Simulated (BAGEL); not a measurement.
# C3H7B (SMILES C=CBC) at HF/3-21G (density fitting with qzvpp-jkfit)

What is the energy change on altering one bond length of C3H7B at HF/3-21G (density fitting with qzvpp-jkfit)? 

The results are computed with BAGEL 1.2.2.

3 further runs of the same task are left out: 1 that didn't finish, 2 set aside as unsound or not needed.

**1. The molecule**

C3H7B: 11 atoms, total charge 0, spin state singlet. SMILES: `C=CBC`. The shape is that of a PBE0-D4/def2-TZVP optimisation. This is one conformer, not always the lowest.

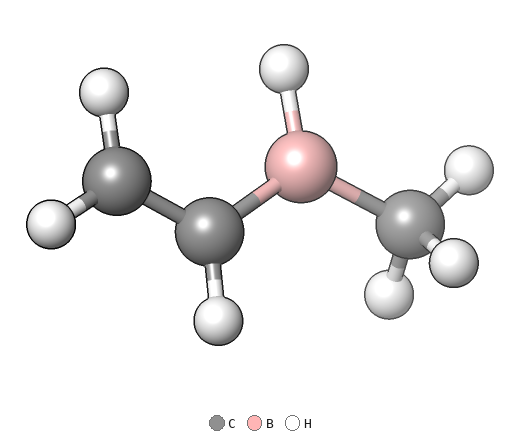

Viewed from a chosen angle; carbon grey, boron pink, hydrogen white.

**2. A single-point energy at HF/3-21G (density fitting with qzvpp-jkfit)**

calc.json

```json
{ "bagel" : [

{
  "title" : "molecule",
  "basis" : "3-21g",
  "df_basis" : "qzvpp-jkfit",
  "angstrom" : "true",
  "geometry" : [
    { "atom" : "C", "xyz" : [   -1.811200,    0.396800,    0.970100 ] },
    { "atom" : "C", "xyz" : [   -0.942800,   -0.124700,    0.097600 ] },
    { "atom" : "B", "xyz" : [    0.556800,    0.239600,    0.148600 ] },
    { "atom" : "C", "xyz" : [    1.587000,   -0.368900,   -0.853000 ] },
    { "atom" : "H", "xyz" : [   -2.871700,    0.158400,    0.964800 ] },
    { "atom" : "H", "xyz" : [   -1.475800,    1.092700,    1.734300 ] },
    { "atom" : "H", "xyz" : [   -1.331100,   -0.818800,   -0.648500 ] },
    { "atom" : "H", "xyz" : [    0.894500,    1.017600,    1.001800 ] },
    { "atom" : "H", "xyz" : [    1.279900,   -0.144300,   -1.882900 ] },
    { "atom" : "H", "xyz" : [    2.618100,   -0.040700,   -0.722200 ] },
    { "atom" : "H", "xyz" : [    1.561700,   -1.464800,   -0.790200 ] }
  ]
},
{ "title" : "hf" },
{ "title" : "print", "file" : "orbitals.molden", "orbitals" : "true" }

]}
```

Started as:

```sh
$ BAGEL_NUM_THREADS=1 BAGEL calc.json > calc.out
```

What it wrote:

```text
* using 1 threads per process

  ===============================================================
  ===============================================================

  *** Geometry ***

  { "atom" : "C", "xyz" : [     -3.422672,      0.749843,      1.833223 ] },
  { "atom" : "C", "xyz" : [     -1.781634,     -0.235649,      0.184437 ] },
  { "atom" : "B", "xyz" : [      1.052200,      0.452778,      0.280813 ] },
  { "atom" : "C", "xyz" : [      2.998995,     -0.697120,     -1.611936 ] },
  { "atom" : "H", "xyz" : [     -5.426727,      0.299333,      1.823208 ] },
  { "atom" : "H", "xyz" : [     -2.788858,      2.064904,      3.277352 ] },
  { "atom" : "H", "xyz" : [     -2.515414,     -1.547308,     -1.225487 ] },
  { "atom" : "H", "xyz" : [      1.690360,      1.922985,      1.893128 ] },
  { "atom" : "H", "xyz" : [      2.418660,     -0.272687,     -3.558165 ] },
  { "atom" : "H", "xyz" : [      4.947492,     -0.076912,     -1.364760 ] },
  { "atom" : "H", "xyz" : [      2.951185,     -2.768071,     -1.493262 ] },

  Number of auxiliary basis functions:      426

  Since a DF basis is specified, we compute 2- and 3-index integrals:
    o Being stored without compression. Storage requirement is 0.009 GB

  Number of basis functions:       50
  Number of electrons      :       30

    * METHOD: MOLECULE                             0.13

  *** RHF ***

  === Nuclear Repulsion ===
    98.7222506108

      * DIIS with orbital gradients will be used.

  === RHF iteration (3-21g) ===
      0       -141.47362786          0.01913893           0.02
      1       -141.54650319          0.00533010           0.02
      2       -141.55330571          0.00178847           0.02
      3       -141.55402809          0.00035235           0.02
      4       -141.55405556          0.00006979           0.02
      5       -141.55405749          0.00001183           0.02
      6       -141.55405754          0.00000431           0.02
      7       -141.55405755          0.00000127           0.02
      8       -141.55405755          0.00000025           0.02
      9       -141.55405755          0.00000011           0.02
     10       -141.55405755          0.00000004           0.02
     11       -141.55405755          0.00000002           0.02
     12       -141.55405755          0.00000000           0.02
    * SCF iteration converged.

    * Permanent dipole moment:
           (    0.323953,     0.083875,     0.012186) a.u.

    * METHOD: HF                                   0.39

    * METHOD: PRINT                                0.00

  ===============================================================
```

It took 0.68 s on 1 thread of Arm Neoverse V2, shared host; peak memory 0.084 GiB.

**3. The distorted shape, same level**

input.json

```json
{ "bagel" : [

{
  "title" : "molecule",
  "basis" : "3-21g",
  "df_basis" : "qzvpp-jkfit",
  "angstrom" : "true",
  "geometry" : [
    { "atom" : "C", "xyz" : [   -1.765140,    0.363114,    1.124567 ] },
    { "atom" : "C", "xyz" : [   -0.896740,   -0.158386,    0.252067 ] },
    { "atom" : "B", "xyz" : [    0.602860,    0.205914,    0.303067 ] },
    { "atom" : "C", "xyz" : [    1.633060,   -0.402586,   -0.698533 ] },
    { "atom" : "H", "xyz" : [   -2.825640,    0.124714,    1.119267 ] },
    { "atom" : "H", "xyz" : [   -1.429740,    1.059014,    1.888767 ] },
    { "atom" : "H", "xyz" : [   -1.285040,   -0.852486,   -0.494033 ] },
    { "atom" : "H", "xyz" : [    0.940560,    0.983914,    1.156267 ] },
    { "atom" : "H", "xyz" : [    1.279900,   -0.144300,   -1.882900 ] },
    { "atom" : "H", "xyz" : [    2.664160,   -0.074386,   -0.567733 ] },
    { "atom" : "H", "xyz" : [    1.607760,   -1.498486,   -0.635733 ] }
  ]
},
{
  "title" : "hf"
},
{
  "title" : "print",
  "file" : "orbitals.molden",
  "orbitals" : "true"
}

]}
```

Started as:

```sh
$ BAGEL_NUM_THREADS=1 BAGEL input.json > input.out
```

What it wrote:

```text
* using 1 threads per process

  ===============================================================
  ===============================================================

  *** Geometry ***

  { "atom" : "C", "xyz" : [     -3.335631,      0.686186,      2.125124 ] },
  { "atom" : "C", "xyz" : [     -1.694593,     -0.299306,      0.476338 ] },
  { "atom" : "B", "xyz" : [      1.139240,      0.389121,      0.572714 ] },
  { "atom" : "C", "xyz" : [      3.086036,     -0.760777,     -1.320036 ] },
  { "atom" : "H", "xyz" : [     -5.339686,      0.235675,      2.115108 ] },
  { "atom" : "H", "xyz" : [     -2.701817,      2.001246,      3.569252 ] },
  { "atom" : "H", "xyz" : [     -2.428374,     -1.610965,     -0.933587 ] },
  { "atom" : "H", "xyz" : [      1.777401,      1.859328,      2.185028 ] },
  { "atom" : "H", "xyz" : [      2.418660,     -0.272687,     -3.558165 ] },
  { "atom" : "H", "xyz" : [      5.034533,     -0.140569,     -1.072860 ] },
  { "atom" : "H", "xyz" : [      3.038226,     -2.831728,     -1.201361 ] },

  Number of auxiliary basis functions:      426

  Since a DF basis is specified, we compute 2- and 3-index integrals:
    o Being stored without compression. Storage requirement is 0.009 GB

  Number of basis functions:       50
  Number of electrons      :       30

    * METHOD: MOLECULE                             0.13

  *** RHF ***

  === Nuclear Repulsion ===
    98.1883311701

      * DIIS with orbital gradients will be used.

  === RHF iteration (3-21g) ===
      0       -141.46151683          0.01886454           0.02
      1       -141.53310172          0.00530208           0.02
      2       -141.53990190          0.00185017           0.02
      3       -141.54066511          0.00035074           0.02
      4       -141.54069268          0.00007041           0.02
      5       -141.54069467          0.00001289           0.02
      6       -141.54069472          0.00000491           0.02
      7       -141.54069473          0.00000127           0.02
      8       -141.54069473          0.00000024           0.02
      9       -141.54069473          0.00000010           0.02
     10       -141.54069473          0.00000004           0.02
     11       -141.54069473          0.00000002           0.02
     12       -141.54069473          0.00000000           0.02
    * SCF iteration converged.

    * Permanent dipole moment:
           (    0.303672,     0.098430,    -0.031459) a.u.

    * METHOD: HF                                   0.34

    * METHOD: PRINT                                0.00

  ===============================================================
```

Wall time 0.64 s (1 thread of Arm Neoverse V2, shared host); peak memory 0.084 GiB.

**4. Summary of results**

Level: HF/3-21G (density fitting with qzvpp-jkfit).

| quantity | value |
| --- | --- |
| first shape: total energy | -141.55406 Eh |
| first shape: dipole moment | 0.85 D |
| first shape: HOMO energy | -10.45 eV |
| first shape: LUMO energy | 2.49 eV |
| first shape: HOMO–LUMO gap | 12.93 eV |
| distorted shape: total energy | -141.54069 Eh |
| distorted shape: dipole moment | 0.82 D |
| distorted shape: HOMO energy | -10.43 eV |
| distorted shape: LUMO energy | 2.44 eV |
| distorted shape: HOMO–LUMO gap | 12.87 eV |
| energy change with the C4–H9 bond stretched from 1.098 to 1.263 Å | 0.364 eV |

In words: With the C4–H9 bond stretched from 1.098 to 1.263 Å the energy rises by 0.36 eV (8.4 kcal/mol). The first shape isn't relaxed at this level, so the change isn't measured from a minimum.
